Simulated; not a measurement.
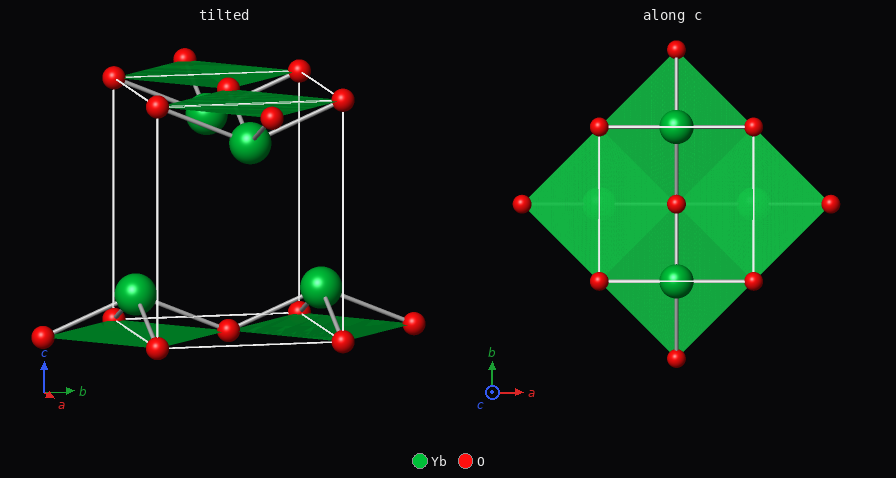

A polyhedral rendering, viewed slightly off an axis and along the c axis. The lines enclose the conventional unit cell; boundary atoms appear with their images. A few atoms beyond the faces are included.

YbO, space group P4/nmm (No. 129), a = 4.130 Å, b = 4.130 Å, c = 5.301 Å, α = 90.00°, β = 90.00°, γ = 90.00°. The structure comes from a structure type filled with these elements by a generator (whether the compound takes this form wasn't checked). Earlier steps of the study, as a rule a relaxation of our own, may have changed the cell and positions, so they can lie some per cent off the listed ones. It went into a calculation with the program.

This one geometry was computed with an electronic-structure code (DFT, plane waves, PAW) at five levels of theory: PBE with spin-orbit coupling, LDA, r2SCAN, PBEsol and PBE.

Which level gives the highest pressure at this volume, and what does that say about its equilibrium volume?

Answer. Highest: PBE (0.0 GPa), which points to the largest equilibrium volume. Lowest, with the smallest volume: LDA (-5.9 GPa). Levels within 0.5 GPa of each other can't be told apart.

How does the band gap change with the level of theory?

Answer. All levels give a metal.

Collect the results in a table.

Answer.
| level | cutoff (eV) | k-mesh of the run's cell | gap (eV) | pressure (GPa) |
| --- | --- | --- | --- | --- |
| PBE with spin-orbit coupling | 420 | 8×8×6 | metal | -0.6 |
| LDA | 420 | 8×8×6 | metal | -5.9 |
| r2SCAN | 500 | 8×8×6 | metal | -1.9 |
| PBEsol | 420 | 8×8×6 | metal | -3.2 |
| PBE | 420 | 8×8×6 | metal | 0.0 |

Gaps are taken on the k-mesh or band path of each run.

Wall times with 4 atoms in the input: PBEsol single point, 8.1 s; LDA single point, 10 s; r2SCAN single point, 21 s; PBE single point, 43 s; PBE single point with spin-orbit coupling, 84 s. They ran on 2 threads of Arm Neoverse V2. Launch command: `dft run input.yaml --threads 2 --pin off --max-ram 2662MiB --backend cpu --events-out ev --progress --plain --runs-dir out`. This isn't a like-for-like benchmark. The hosts were shared, and the program was a development build.
